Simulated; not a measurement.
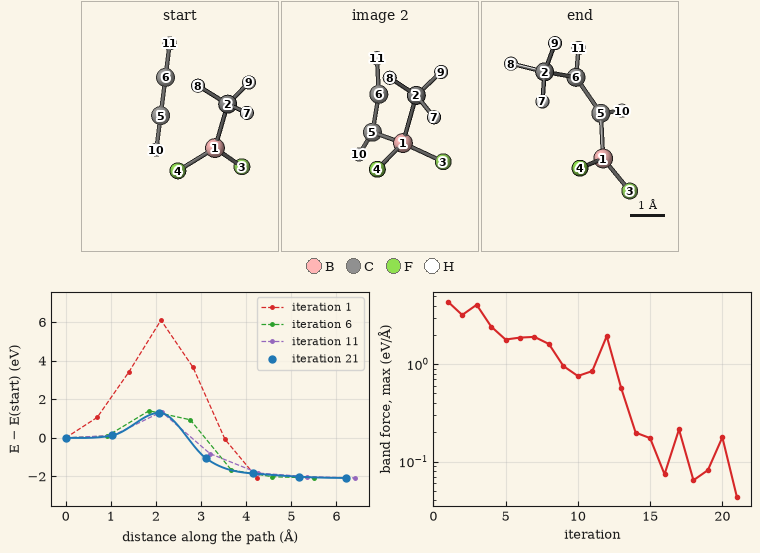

NEB run on C₃H₅BF₂, made up at the start of CH3BF2 and C2H2. Images are numbered from 0 (start) to 6 (end). The plot follows the band through its iterations. Style: ball-and-stick. Shown from a free direction.

All numbers below come from RKS PBE0-D4/def2-SVP. Run with 5 movable images; climbing image.

> How did the profile develop, and is the result final?

The run is converged, with reservations. The band converged in 21 iterations. The largest component of the band force went from 4.4 to 0.044 eV/Å. The climbing image converged on the top of the path. The largest force component is 0.63 eV/Å at the start and 0.32 eV/Å at the end; unless such forces sit on atoms held in place, that end is no minimum, and the barrier measured from it can be far off. The first iteration put the highest image at 6.10 eV. The highest point, image 2, lies 1.30 eV above the start and 3.38 eV above the end; the end is at −2.08 eV relative to the start.

Limits of the set-up: the start holds two separate molecules, 3.1 Å apart at their closest, whose relative position is a soft coordinate.

The run took 2.4 min on 8 threads of Intel Xeon Platinum 8259CL @ 2.50GHz, on a shared host.
